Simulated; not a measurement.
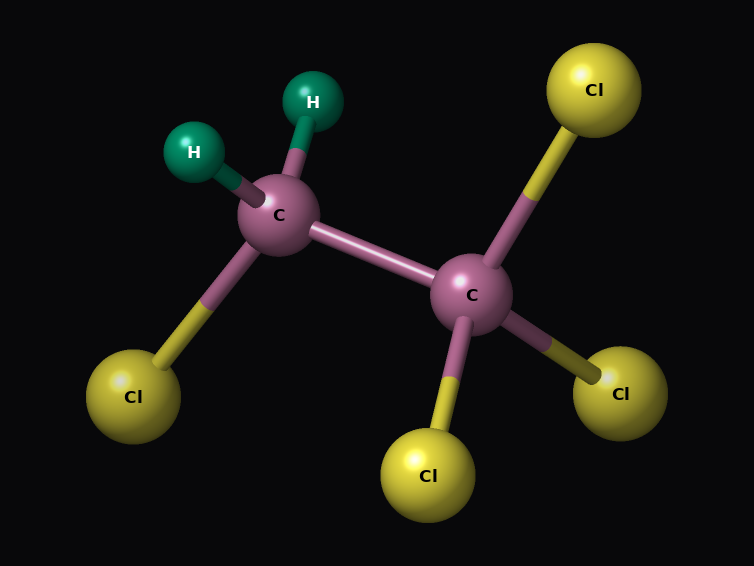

The picture shows a molecular structure as a ball-and-stick model.

The computed structure is the end point of a PBE0-D4/def2-TZVP optimisation.

What is the molecular formula?

C₂H₂Cl₄, 8 atoms: 2 carbon, 2 hydrogen and 4 chlorine.

Which point group does it belong to?

Cs.

Write the SMILES.

ClCC(Cl)(Cl)Cl

More results for the same structure follow; atom numbers are the same in all pictures, views and colours differ.

### Thermal motion

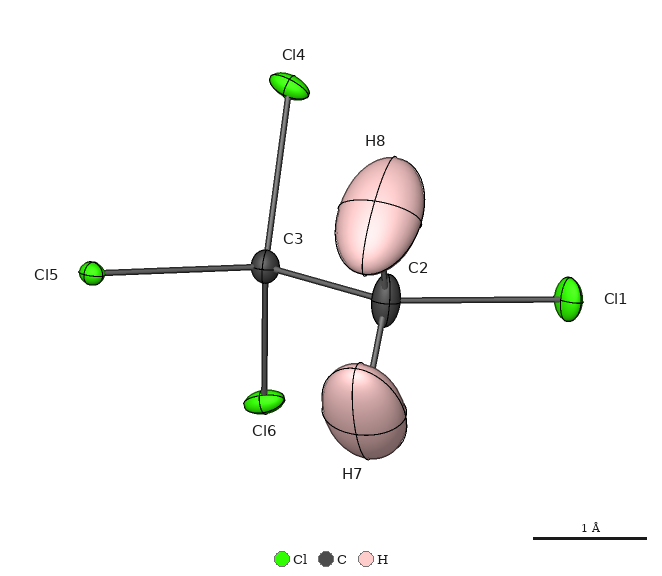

Displacement ellipsoids at the 50 % level, enlarged 2 times, from the internal vibrations of the free molecule (harmonic, no overall translation or rotation; no half-axis is drawn under 0.075 Å). Vibrations computed with RKS PBE0-D4/def2-TZVP. Temperature: 200 K.

List U_eq and the three principal root-mean-square amplitudes for each kind of atom.

```
    atom  U_eq (Å²)   rms amplitudes (Å)
     Cl1     0.0026  0.030, 0.054, 0.064
      C2     0.0033  0.042, 0.046, 0.078
      C3     0.0020  0.041, 0.046, 0.048
Cl4, Cl6     0.0022  0.034, 0.037, 0.063
     Cl5     0.0013  0.033, 0.034, 0.042
  H7, H8     0.0202  0.087, 0.124, 0.194
```

### Charges

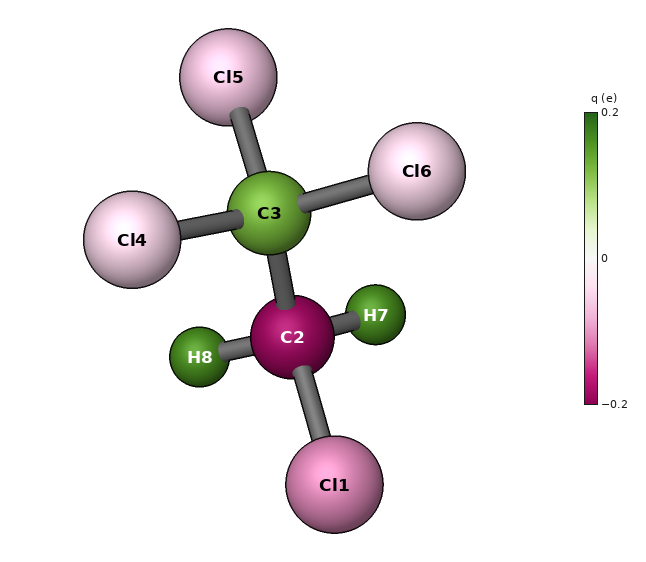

Atoms are coloured by their Mulliken charges. Level of theory: RKS PBE0-D4/def2-TZVP.

Which atom carries the highest charge (most positive or least negative)?

H7, H8 (0.16 e).

And the lowest?

C2 (−0.19 e).

Give the Mulliken charges atom by atom.

```tsv
atom	value (e)
Cl1	−0.11
C2	−0.19
C3	0.13
Cl4	−0.05
Cl5	−0.06
Cl6	−0.05
H7	0.16
H8	0.16
```

### Electronic properties

Properties computed with RKS PBE-D4/def2-TZVPP.

Estimate the HOMO–LUMO gap.

5.44 eV.

Give the HOMO energy (Kohn–Sham orbital) at this level.

−7.38 eV.

Estimate the dispersion correction.

−31.5 kJ/mol.

Estimate the dipole moment.

1.33 D.

Mulliken values depend strongly on the basis set and can even reverse the polarity of a bond.

Wall-clock times with 8 atoms in the input: PBE-D4/def2-TZVPP single point, 3.3 s; PBE0-D4/def2-TZVP relaxation, 43 s; PBE0-D4/def2-TZVP vibrational analysis, 3.3 min. They ran on 4 threads of Arm Neoverse V1. Launch command: `dft run in.yaml --threads 4 --pin off --events-out ev --progress --plain --max-ram 10444MiB`. Each time covers all that its run computed. The hosts were shared with other jobs. The program was a development build.
